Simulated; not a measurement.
# GeBr: from a guess to a relaxed structure, part 2 of 3

Where does this trial cell of GeBr go when cell and atoms are let free?

DFT PBE, scalar-relativistic, plane waves, PAW. The steps go on from the part before.

**4. Relaxation on the finer mesh**

The end of the coarse run is made exact in the group found at a tolerance of 0.06 Å and reduced to its primitive cell.

input.yaml reads:

```yaml
crystal:
  lattice:
    - [3.0865594546, 0.0, 0.0]
    - [0.0, 3.0865594546, 0.0]
    - [0.0, 0.0, 5.5306509392]
  atoms:
    - { symbol: Ge, position: [0.0, 0.0, 0.5] }
    - { symbol: Br, position: [0.0, 0.0, 0.0] }
basis:
  ecutwfc: 420
kpoints:
  mp_grid: { grid: [18, 18, 10] }
hamiltonian:
  xc: pbe
scf:
  occupations: { method: gaussian, width: 0.1 }
output:
  forces: true
  stress: true
  eigenvalues: true
  write_density: true
  write_potential: true
  elf: true
  volumetric_format: npy
relax:
  adjacent_minimum: "off"
  f_tol: 0.01
  max_steps: 80
  cell: { stress_tol: 0.05 }
```

Run with:

```sh
> dft run input.yaml --threads 1 --pin off --max-ram 2560MiB --backend cpu --events-out ev --progress --plain --runs-dir out
```

Output:

```text
Warning: RAYON_NUM_THREADS=1 ignored (pool sized by the plan → 1); use --threads N
Engine: dft, x86_64-unknown-linux-gnu
Pseudopotentials: kind: paw
Pseudopotential: Ge, paw, valence charge 14, recommended cutoff 420 eV (normal), Ge.paw
Pseudopotential: Br, paw, valence charge 7, recommended cutoff 420 eV (normal), Br.paw
Functional definition: PBE
  parameter kappa = 0.804
  parameter beta = 0.06672455060314922
  exchange = pbe_x(kappa = kappa, mu = beta*pi^2/3)
  correlation = pbe_c(beta = beta)
Crystal: 2 atoms, lattice volume = 52.690 Å³
Basis set: ecut = 420 eV, 1043 PW (Γ), exchange–correlation on 48×48×80 points (8 copies of the dense FFT grid, shifted against one another)
Bands: 15, of which v1, the nominal top of the filled ones, is band 11 counted from 1 (10 counted from 0)
Symmetry: 16 space group operations
Space group: P4/mmm (ITA 123), of the structure as read, at distance tolerance 3.7e-5 Å
k-points: 330 of 3240
Non-local potential: Ge, projectors of the file, l = 0: 2, l = 1: 2, l = 2: 3, l = 3: 1
Non-local potential: Br, projectors of the file, l = 0: 2, l = 1: 2, l = 2: 2
PAW form: soft (Blöchl's): semilocal exchange-correlation on the pseudo side does not see the compensation charge
PAW one-centre angular grid: Ge, 590 points (default); XC on 64 Gauss nodes
PAW one-centre angular grid: Br, 110 points (default); XC on 64 Gauss nodes
Initial density: superposition of atomic densities (neutral atoms: chi_scale 0, normalization atom), corrected by the library's trained network
Initial wavefunctions: pseudopotential atomic-orbital guess
Functional: x = pbe(κ = 0.804, μ = 0.2195149727645171), c = pbe(β = 0.06672455060314922)
SCF iter   1: F=—  HF=-7077.696788 eV  |F-HF|=—  |Δ(HF+E_count)|=         —  Δρ=1.50e-3  dr2=9.49e-4  ethr=1.77e-3  ⟨swp⟩=5.8  Hψ=26675  notcnv=0
preconditioner: auto → LDOS  [metal: Δε(μ)=0.014 eV  Ē_g=10.937 eV  σ=0.100 eV  W_gap=0.08  n_scr=16 (ndim 8)  ℏωp=17.0 eV  f_vac=0.012  D(μ)=1.39/eV (n_scr^D=6)  β→1.0]
SCF iter   2: F=—  HF=-7077.696009 eV  |F-HF|=—  |Δ(HF+E_count)|=   7.79e-4  Δρ=5.87e-4  dr2=1.37e-4  ethr=4.52e-6  ⟨swp⟩=2.7  Hψ=11442  notcnv=0
preconditioner: auto → Kerker (q_TF=auto, 2.340 Å⁻¹)  [metal: Δε(μ)=0.001 eV  Ē_g=10.932 eV  σ=0.100 eV  W_gap=0.01  n_scr=16 (ndim 8)  ℏωp=17.0 eV  f_vac=0.010  D(μ)=1.38/eV (n_scr^D=6)  β→0.5]
SCF iter   3: F=—  HF=-7077.695893 eV  |F-HF|=—  |Δ(HF+E_count)|=   1.16e-4  Δρ=2.24e-4  dr2=2.21e-5  ethr=6.53e-7  ⟨swp⟩=2.0  Hψ=8281  notcnv=0
SCF iter   4: F=—  HF=-7077.695875 eV  |F-HF|=—  |Δ(HF+E_count)|=   1.83e-5  Δρ=7.62e-5  dr2=4.41e-6  ethr=1.05e-7  ⟨swp⟩=2.9  Hψ=8793  notcnv=0
SCF iter   5: F=—  HF=-7077.695878 eV  |F-HF|=—  |Δ(HF+E_count)|=   3.12e-6  Δρ=3.31e-5  dr2=9.17e-7  ethr=2.10e-8  ⟨swp⟩=2.1  Hψ=6168  notcnv=0
SCF iter   6: F=-7077.695879 eV  HF=-7077.695879 eV  |F-HF|=4.61e-8  |Δ(HF+E_count)|=   6.82e-7  Δρ=7.66e-6  dr2=5.44e-8  ethr=4.76e-10  ⟨swp⟩=8.4  Hψ=33161  notcnv=0
SCF 1 converged in 6 iterations: F = -7077.695879 eV  dr2 = 5.44e-8
relax step   1: F+E_penalty+E_count = -7077.69587858 eV  Δ(F+E_penalty+E_count) = +0.000e0 eV  max|allowed force component| = 2.065e-31 eV/Å  Δτ_max = 0.0000 Å  P = +0.125 GPa  Ω = 52.690 Å³  (6 SCF iters, dr2 threshold 1.00e-7 eV, accepted)
Crystal: 2 atoms, lattice volume = 53.479 Å³
Basis set: ecut = 420 eV, 1051 PW (Γ), exchange–correlation on 48×48×80 points (8 copies of the dense FFT grid, shifted against one another)
Initial density: handed on by an earlier stage of this run
Initial wavefunctions: those handed on with the density
iter 1 solved again at ethr=3.26e-4 eV; its pass at ethr=3.10e-3 eV (dr2=6.84e-2 eV) is discarded
SCF iter   1: F=—  HF=-7077.720457 eV  |F-HF|=—  |Δ(HF+E_count)|=         —  Δρ=5.52e-3  dr2=6.85e-2  ethr=3.26e-4  ⟨swp⟩=1.0  Hψ=33572  notcnv=0
preconditioner: auto → LDOS  [metal: Δε(μ)=0.006 eV  Ē_g=10.937 eV  σ=0.100 eV  W_gap=0.03  n_scr=16 (ndim 8)  ℏωp=16.8 eV  f_vac=0.012  D(μ)=1.59/eV (n_scr^D=16)  β→1.0]
SCF iter   2: F=—  HF=-7077.711362 eV  |F-HF|=—  |Δ(HF+E_count)|=   9.10e-3  Δρ=6.35e-4  dr2=3.48e-4  ethr=3.26e-4  ⟨swp⟩=1.1  Hψ=4976  notcnv=0
SCF iter   3: F=—  HF=-7077.711375 eV  |F-HF|=—  |Δ(HF+E_count)|=   1.34e-5  Δρ=2.33e-4  dr2=4.60e-5  ethr=1.66e-6  ⟨swp⟩=2.1  Hψ=6763  notcnv=0
SCF iter   4: F=—  HF=-7077.711342 eV  |F-HF|=—  |Δ(HF+E_count)|=   3.30e-5  Δρ=7.07e-5  dr2=2.41e-6  ethr=2.19e-7  ⟨swp⟩=2.0  Hψ=8062  notcnv=0
SCF iter   5: F=—  HF=-7077.711342 eV  |F-HF|=—  |Δ(HF+E_count)|=   4.67e-7  Δρ=2.78e-5  dr2=3.29e-7  ethr=9.52e-10  ⟨swp⟩=12.1  Hψ=46668  notcnv=0
SCF iter   6: F=-7077.711341 eV  HF=-7077.711341 eV  |F-HF|=8.81e-9  |Δ(HF+E_count)|=   1.23e-7  Δρ=6.72e-6  dr2=2.24e-8  ethr=9.52e-10  ⟨swp⟩=10.0  Hψ=35657  notcnv=0
SCF 2 converged in 6 iterations: F = -7077.711341 eV  dr2 = 2.24e-8
relax step   2: F+E_penalty+E_count = -7077.71134146 eV  Δ(F+E_penalty+E_count) = -1.546e-2 eV  max|allowed force component| = 3.205e-31 eV/Å  Δτ_max = 0.0000 Å  P = +0.076 GPa  Ω = 53.479 Å³  energy of the carried Pulay correction = -7.651e-5 eV  (6 SCF iters, dr2 threshold 2.00e-7 eV, accepted)
Crystal: 2 atoms, lattice volume = 54.520 Å³
Basis set: ecut = 420 eV, 1073 PW (Γ), exchange–correlation on 48×48×80 points (8 copies of the dense FFT grid, shifted against one another)
iter 1 solved again at ethr=7.17e-4 eV; its pass at ethr=3.10e-3 eV (dr2=1.50e-1 eV) is discarded
SCF iter   1: F=—  HF=-7077.743799 eV  |F-HF|=—  |Δ(HF+E_count)|=         —  Δρ=8.35e-3  dr2=1.50e-1  ethr=7.17e-4  ⟨swp⟩=1.0  Hψ=32290  notcnv=0
preconditioner: auto → LDOS  [metal: Δε(μ)=0.005 eV  Ē_g=10.917 eV  σ=0.100 eV  W_gap=0.03  n_scr=14 (ndim 8)  ℏωp=16.7 eV  f_vac=0.017  D(μ)=1.38/eV (n_scr^D=6)  β→1.0]
SCF iter   2: F=—  HF=-7077.722390 eV  |F-HF|=—  |Δ(HF+E_count)|=   2.14e-2  Δρ=1.16e-3  dr2=7.07e-4  ethr=7.16e-4  ⟨swp⟩=1.9  Hψ=5873  notcnv=0
SCF iter   3: F=—  HF=-7077.722527 eV  |F-HF|=—  |Δ(HF+E_count)|=   1.37e-4  Δρ=4.53e-4  dr2=1.87e-4  ethr=3.37e-6  ⟨swp⟩=2.8  Hψ=10900  notcnv=0
SCF iter   4: F=—  HF=-7077.722482 eV  |F-HF|=—  |Δ(HF+E_count)|=   4.49e-5  Δρ=1.20e-4  dr2=4.58e-6  ethr=8.88e-7  ⟨swp⟩=2.2  Hψ=7840  notcnv=0
SCF iter   5: F=—  HF=-7077.722482 eV  |F-HF|=—  |Δ(HF+E_count)|=   3.95e-7  Δρ=5.05e-5  dr2=1.03e-6  ethr=9.52e-10  ⟨swp⟩=13.1  Hψ=48341  notcnv=0
SCF iter   6: F=—  HF=-7077.722482 eV  |F-HF|=—  |Δ(HF+E_count)|=   1.36e-7  Δρ=2.51e-5  dr2=2.63e-7  ethr=4.91e-9  ⟨swp⟩=2.0  Hψ=7896  notcnv=0
SCF iter   7: F=-7077.722481 eV  HF=-7077.722482 eV  |F-HF|=3.23e-8  |Δ(HF+E_count)|=   8.95e-8  Δρ=7.05e-6  dr2=2.21e-8  ethr=9.52e-10  ⟨swp⟩=10.0  Hψ=36008  notcnv=0
SCF 3 converged in 7 iterations: F = -7077.722481 eV  dr2 = 2.21e-8
relax step   3: F+E_penalty+E_count = -7077.72248148 eV  Δ(F+E_penalty+E_count) = -1.114e-2 eV  max|allowed force component| = 9.368e-31 eV/Å  Δτ_max = 0.0000 Å  P = +0.323 GPa  Ω = 54.520 Å³  energy of the carried Pulay correction = -1.753e-4 eV  (7 SCF iters, dr2 threshold 2.00e-7 eV, accepted)
[... from here on, the SCF cycles and remarks between the steps are left out ...]
relax step   4: F+E_penalty+E_count = -7077.73632417 eV  Δ(F+E_penalty+E_count) = -1.384e-2 eV  max|allowed force component| = 1.787e-31 eV/Å  Δτ_max = 0.0000 Å  P = -0.025 GPa  Ω = 57.497 Å³  energy of the carried Pulay correction = -4.566e-4 eV  (9 SCF iters, dr2 threshold 2.00e-7 eV, accepted)
relax step   5: F+E_penalty+E_count = -7077.72539968 eV  Δ(F+E_penalty+E_count) = +1.092e-2 eV  max|allowed force component| = 7.396e-32 eV/Å  Δτ_max = 0.0000 Å  P = +0.871 GPa  Ω = 60.716 Å³  energy of the carried Pulay correction = -7.392e-4 eV  (6 SCF iters, dr2 threshold 2.00e-7 eV, rejected (line search))
relax step   6: F+E_penalty+E_count = -7077.74532601 eV  Δ(F+E_penalty+E_count) = -9.002e-3 eV  max|allowed force component| = 1.294e-31 eV/Å  Δτ_max = 0.0000 Å  P = -0.131 GPa  Ω = 59.037 Å³  energy of the carried Pulay correction = -5.963e-4 eV  (8 SCF iters, accepted)
relax step   7: F+E_penalty+E_count = -7077.73938562 eV  Δ(F+E_penalty+E_count) = +5.940e-3 eV  max|allowed force component| = 3.238e-29 eV/Å  Δτ_max = 0.0000 Å  P = +0.527 GPa  Ω = 60.472 Å³  energy of the carried Pulay correction = -7.194e-4 eV  (5 SCF iters, dr2 threshold 2.00e-7 eV, rejected (line search))
relax step   8: F+E_penalty+E_count = -7077.74962841 eV  Δ(F+E_penalty+E_count) = -4.302e-3 eV  max|allowed force component| = 2.419e-31 eV/Å  Δτ_max = 0.0000 Å  P = +0.055 GPa  Ω = 59.789 Å³  energy of the carried Pulay correction = -6.619e-4 eV  (8 SCF iters, accepted)
relax step   9: F+E_penalty+E_count = -7077.74963585 eV  Δ(F+E_penalty+E_count) = -7.439e-6 eV  max|allowed force component| = 1.356e-31 eV/Å  Δτ_max = 0.0000 Å  P = +0.036 GPa  Ω = 59.818 Å³  energy of the carried Pulay correction = -6.645e-4 eV  (3 SCF iters, dr2 threshold 2.83e-8 eV, accepted)
relax step  10: F+E_penalty+E_count = -7077.74961852 eV  Δ(F+E_penalty+E_count) = +1.732e-5 eV  max|allowed force component| = 1.233e-32 eV/Å  Δτ_max = 0.0000 Å  P = -0.015 GPa  Ω = 59.981 Å³  energy of the carried Pulay correction = -6.790e-4 eV  (5 SCF iters, dr2 threshold 7.59e-9 eV, accepted)
relax step  11: F+E_penalty+E_count = -7077.75290198 eV  Δ(F+E_penalty+E_count) = -3.283e-3 eV  max|allowed force component| = 9.244e-32 eV/Å  Δτ_max = 0.0000 Å  P = +0.111 GPa  Ω = 59.981 Å³  stress off target by 1.42e-1 GPa  SCF on the basis re-selected at this cell (its energy is not comparable with the rows above)  (8 SCF iters)
relax step  12: F+E_penalty+E_count = -7077.75303891 eV  Δ(F+E_penalty+E_count) = -1.369e-4 eV  max|allowed force component| = 2.465e-32 eV/Å  Δτ_max = 0.0000 Å  P = +0.004 GPa  Ω = 60.373 Å³  energy of the carried Pulay correction = -3.993e-5 eV  (5 SCF iters, dr2 threshold 5.04e-8 eV, accepted)
iter 1 solved again at ethr=7.33e-7 eV; its pass at ethr=3.10e-3 eV (dr2=1.54e-4 eV) is discarded
SCF iter   1: F=—  HF=-7077.751207 eV  |F-HF|=—  |Δ(HF+E_count)|=         —  Δρ=2.88e-4  dr2=1.17e-6  ethr=7.33e-7  ⟨swp⟩=3.7  Hψ=40210  notcnv=0
preconditioner: auto → LDOS  [metal: Δε(μ)=0.015 eV  Ē_g=10.561 eV  σ=0.100 eV  W_gap=0.08  n_scr=14 (ndim 8)  ℏωp=15.9 eV  f_vac=0.041  D(μ)=0.93/eV (n_scr^D=2)  β→1.0]
SCF iter   2: F=—  HF=-7077.753077 eV  |F-HF|=—  |Δ(HF+E_count)|=   1.87e-3  Δρ=1.55e-5  dr2=2.17e-7  ethr=5.57e-9  ⟨swp⟩=2.2  Hψ=8523  notcnv=0
SCF iter   3: F=—  HF=-7077.753077 eV  |F-HF|=—  |Δ(HF+E_count)|=   1.60e-7  Δρ=6.85e-6  dr2=2.73e-8  ethr=1.03e-9  ⟨swp⟩=2.0  Hψ=8418  notcnv=0
SCF iter   4: F=—  HF=-7077.753077 eV  |F-HF|=—  |Δ(HF+E_count)|=   2.24e-7  Δρ=2.46e-6  dr2=2.86e-9  ethr=1.30e-10  ⟨swp⟩=2.0  Hψ=8215  notcnv=0
SCF iter   5: F=—  HF=-7077.753077 eV  |F-HF|=—  |Δ(HF+E_count)|=   9.96e-9  Δρ=8.90e-7  dr2=8.33e-10  ethr=1.36e-11  ⟨swp⟩=2.0  Hψ=8211  notcnv=0
SCF iter   6: F=—  HF=-7077.753077 eV  |F-HF|=—  |Δ(HF+E_count)|=  3.05e-10  Δρ=2.46e-7  dr2=6.81e-11  ethr=3.97e-12  ⟨swp⟩=2.7  Hψ=8000  notcnv=0
SCF iter   7: F=-7077.753077 eV  HF=-7077.753077 eV  |F-HF|=1.82e-12  |Δ(HF+E_count)|=  4.27e-11  Δρ=4.80e-8  dr2=1.88e-12  ethr=1.00e-12  ⟨swp⟩=6.3  Hψ=20252  notcnv=0
SCF 13 converged in 7 iterations: F = -7077.753077 eV  dr2 = 1.88e-12
relax step  13: F+E_penalty+E_count = -7077.75307732 eV  Δ(F+E_penalty+E_count) = -3.840e-5 eV  max|allowed force component| = 2.065e-31 eV/Å  Δτ_max = 0.0000 Å  P = +0.002 GPa  Ω = 60.373 Å³  stress off target by 2.12e-2 GPa  SCF on the basis re-selected at this cell (its energy is not comparable with the rows above)  (7 SCF iters)
basis re-selected at this cell: Δ(F+E_penalty+E_count) = -3.840e-5 eV, ΔP = -0.002 GPa vs the last step (what re-selecting the basis moved, of the pressure what is left beyond the Pulay correction that the steps carried, after the strain that the cell walked since its last selection, with what the two solves' SCF thresholds leave and, on support functions, any second-order correction that the steps lacked; it is no measure of the basis error at this ecutwfc). This SCF's stress stands 2.12e-2 GPa from its target on what of the cell is left free (relax.cell.stress_tol is 5.00e-2 GPa) and its largest allowed force component is 2.06e-31 eV/Å (relax.f_tol is 1.00e-2 eV/Å): within both
SCF converged after 7 iterations
Free energy (F): -7077.753077 eV
Harris-Foulkes:  -7077.753077 eV  (|F-HF|=1.82e-12)
Internal energy: -7077.748412 eV  (E = F + TS)
E sigma→0 (E₀):  -7077.750745 eV
Entropy (-TS):   -0.004666 eV (-2.333 meV/atom)
Fermi energy:    4.158365 eV
--- Per-component energies (eV) ---
  E_band       = -219.590138
  E_kinetic    = 240.830551
  E_local      = -2956.484038  (includes V_loc(G=0)·N_el)
  E_nonlocal   = 484.118513
  E_hartree    = 1246.102925
  E_xc         = -337.853435
  E_vxc        = -165.005246  (∫ρ·V_xc dr)
  E_paw        = -4261.570258  (= ΣΔE_a)
  E_vpaw       = -315.256054  (= ΣTr[D̂ρ^β])
  E_aug_tail   = 0.000241  (compensation charges beyond the density's cutoff)
  E_ewald      = -1492.892910
  E_smearing   = -0.004666  (= −TS)
  E_closure    = -0.000000  (closes the sum)
  Σ components = -7077.753077   (vs F -7077.753077, Δ=0.00e0)
--- Forces (eV/Å), atoms counted from 1 ---
  atom   1  Ge    -0.00000000    -0.00000000     0.00000000
  atom   2  Br     0.00000000    -0.00000000     0.00000000
  max |Σ_I F_I| component: 4.25e-31 eV/Å
--- Stress (GPa, compression-positive) ---
        0.013836       0.000000       0.000000
        0.000000       0.013836       0.000000
        0.000000       0.000000      -0.021226
  P = ⅓ Tr σ = 0.0021 GPa (0.021 kbar)
--- Band table (eV; the first three rows and the last of 330) ---
  k-point 0: bands = ["-20.6408", "-20.6131", "-20.6065", "-20.6065", "-20.5868", "-10.8233", "-3.7112", "-1.1175", "3.3638", "3.3638", "8.4949", "8.4949", "9.8577", "10.5033", "11.6151"]
  k-point 1: bands = ["-20.6405", "-20.6131", "-20.6065", "-20.6065", "-20.5868", "-10.8127", "-3.9421", "-0.7507", "3.3799", "3.3799", "8.4172", "8.4172", "9.9060", "9.9689", "11.6659"]
  k-point 2: bands = ["-20.6398", "-20.6131", "-20.6066", "-20.6066", "-20.5868", "-10.7843", "-4.3944", "0.1077", "3.4231", "3.4231", "8.2225", "8.2225", "8.7641", "10.0507", "11.8177"]
  k-point 329: bands = ["-20.6249", "-20.6133", "-20.6133", "-20.6011", "-20.5757", "-9.8499", "-3.0539", "1.1424", "1.1424", "3.4663", "3.4663", "4.3684", "7.1359", "9.3011", "10.1941"]
--- Relaxed structure (11 steps of the walk, 9 accepted, 2 SCFs on fresh bases) ---
  F+E_penalty+E_count = -7077.75307732 eV   max|allowed force component| = 2.065e-31 eV/Å   (the final SCF, on the basis selected at the relaxed cell)
  cell:  # Å, volume = 60.3735 Å³
    - [3.40195188959023, 1.7020933746942316e-33, 0.0]
    - [1.7020933746942316e-33, 3.40195188959023, 0.0]
    - [0.0, 0.0, 5.216627958856985]
  atoms:
    - { symbol: Ge, position: [-1.9499158091007415e-36, 5.3203142918024814e-48, 0.5] }
    - { symbol: Br, position: [1.9499158091007415e-36, -5.3203142918024814e-48, 0.0] }
```

Wall time 7.2 min (1 thread of Intel Xeon at 2.50GHz (Skylake/Cascade Lake), shared host); peak memory 0.64 GiB.

The steps of the relaxation:

```csv
step,E - E(step 1) (eV/cell),largest force component (eV/Å),pressure (GPa),volume (Å³)
1,0.0000,0.0000,0.12,52.69
2,-0.0155,0.0000,0.08,53.48
3,-0.0266,0.0000,0.32,54.52
4,-0.0404,0.0000,-0.03,57.50
5,-0.0295,0.0000,0.87,60.72
6,-0.0494,0.0000,-0.13,59.04
7,-0.0435,0.0000,0.53,60.47
8,-0.0537,0.0000,0.06,59.79
9,-0.0538,0.0000,0.04,59.82
10,-0.0537,0.0000,-0.02,59.98
11,-0.0570,0.0000,0.11,59.98
12,-0.0572,0.0000,0.00,60.37
13,-0.0572,0.0000,0.00,60.37
```

Step 1 is the start. Steps 11, 13 each repeat the geometry before them on a plane-wave basis chosen anew, so the energy can jump there without any move. Steps 5, 7 were tried and not accepted.

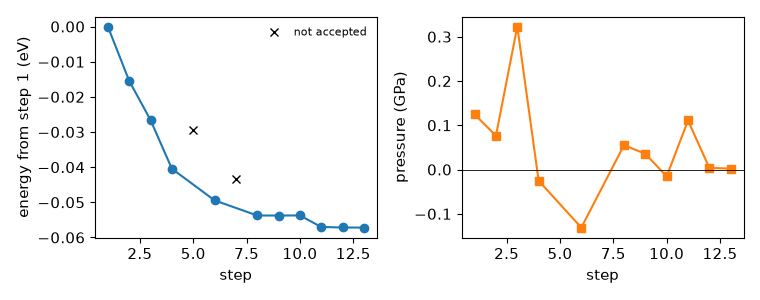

Energy and pressure along the relaxation.

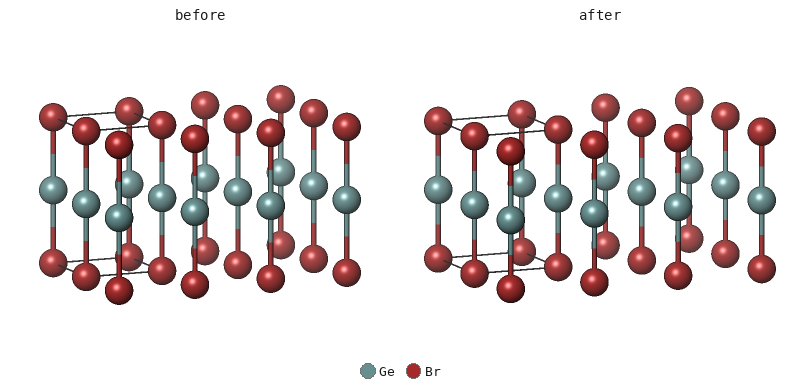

The structure before (left) and after (right) the relaxation, drawn at the same scale.

|  | before | after | change |
| --- | --- | --- | --- |
| a (Å) | 3.087 | 3.402 | +10.2 % |
| b (Å) | 3.087 | 3.402 | +10.2 % |
| c (Å) | 5.531 | 5.217 | -5.7 % |
| volume (Å³/atom) | 26.34 | 30.19 | +14.6 % |
| shortest distance (Å) | 2.765 | 2.608 | -5.7 % |
| space group (0.01 Å) | P4/mmm | P4/mmm | same |

Forces and stress were held to the start's 16 operations: a distortion of lower symmetry was not tested.

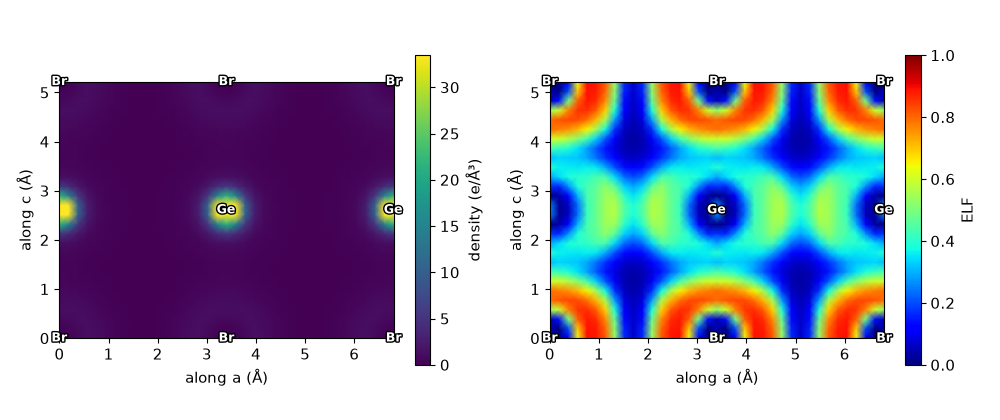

Density (left) and ELF (right) in a lattice plane of the grid's cell (edges 3.40 and 5.22 Å, at 0.000 of the third edge), which holds Ge and Br. Only atoms in the plane are labelled; the density scale stops at 33.47 e/Å³. Both are smooth fields of the valence electrons: close to the nuclei they are not physical.

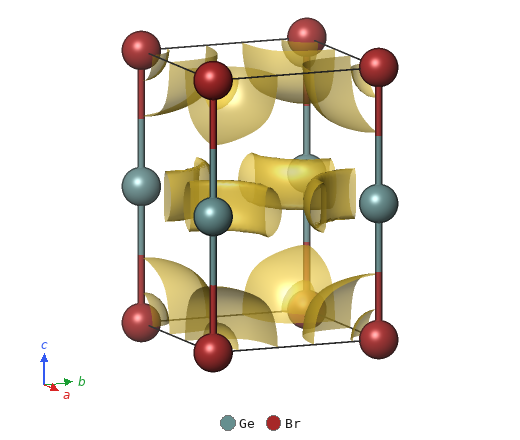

Surface of ELF = 0.52, drawn in one cell.

Maxima of ELF outside the ion cores: 0.90 beside Br, off the lines to its neighbours, 0.8 Å from Br; 0.58 beside Ge, off the lines to its neighbours, 1.3 Å from Ge.

**5. Relaxing again on a mesh for the new cell**

input.yaml reads:

```yaml
crystal:
  lattice:
    - [3.4019518896, 0.0, 0.0]
    - [0.0, 3.4019518896, 0.0]
    - [0.0, 0.0, 5.2166279589]
  atoms:
    - { symbol: Ge, position: [0.0, 0.0, 0.5] }
    - { symbol: Br, position: [0.0, 0.0, 0.0] }
basis:
  ecutwfc: 420
kpoints:
  mp_grid: { grid: [16, 16, 12] }
hamiltonian:
  xc: pbe
scf:
  occupations: { method: gaussian, width: 0.1 }
output:
  forces: true
  stress: true
  eigenvalues: true
relax:
  adjacent_minimum: "off"
  f_tol: 0.01
  max_steps: 80
  cell: { stress_tol: 0.05 }
```

Run with:

```sh
> dft run input.yaml --threads 1 --pin off --max-ram 2560MiB --backend cpu --events-out ev --progress --plain --runs-dir out
```

Output, shortened:

```text
Warning: RAYON_NUM_THREADS=1 ignored (pool sized by the plan → 1); use --threads N
[...]
[... 4 set-up lines as earlier in the session ...]
[...]
Crystal: 2 atoms, lattice volume = 60.373 Å³
[...]
--- Relaxed structure (1 steps of the walk, 1 accepted, 1 SCFs on fresh bases) ---
  F+E_penalty+E_count = -7077.75360012 eV   max|allowed force component| = 5.793e-31 eV/Å   (the final SCF, on the basis selected at the relaxed cell)
  cell:  # Å, volume = 60.3735 Å³
    - [3.4019518896, 0.0, 0.0]
    - [0.0, 3.4019518896, 0.0]
    - [0.0, 0.0, 5.2166279589]
  atoms:
    - { symbol: Ge, position: [0.0, 0.0, 0.5] }
    - { symbol: Br, position: [0.0, 0.0, 0.0] }
```

It took 65 s on 1 thread of Intel Xeon at 2.50GHz (Skylake/Cascade Lake), shared host; peak memory 0.56 GiB.

Step by step:

| step | E - E(step 1) (eV/cell) | largest force component (eV/Å) | pressure (GPa) | volume (Å³) |
| --- | --- | --- | --- | --- |
| 1 | 0.0000 | 0.0000 | 0.00 | 60.37 |
| 2 | 0.0000 | 0.0000 | 0.00 | 60.37 |

Step 1 is the start. Step 2 repeats the geometry before it on a plane-wave basis chosen anew for that cell, so its energy need not be comparable with the rows above.

|  | before | after | change |
| --- | --- | --- | --- |
| a (Å) | 3.402 | 3.402 | 0.0 % |
| b (Å) | 3.402 | 3.402 | 0.0 % |
| c (Å) | 5.217 | 5.217 | 0.0 % |
| volume (Å³/atom) | 30.19 | 30.19 | 0.0 % |
| shortest distance (Å) | 2.608 | 2.608 | 0.0 % |
| space group (0.01 Å) | P4/mmm | P4/mmm | same |

Forces and stress were held to the start's 16 operations: a distortion of lower symmetry was not tested.

[end of part 2 of 3]
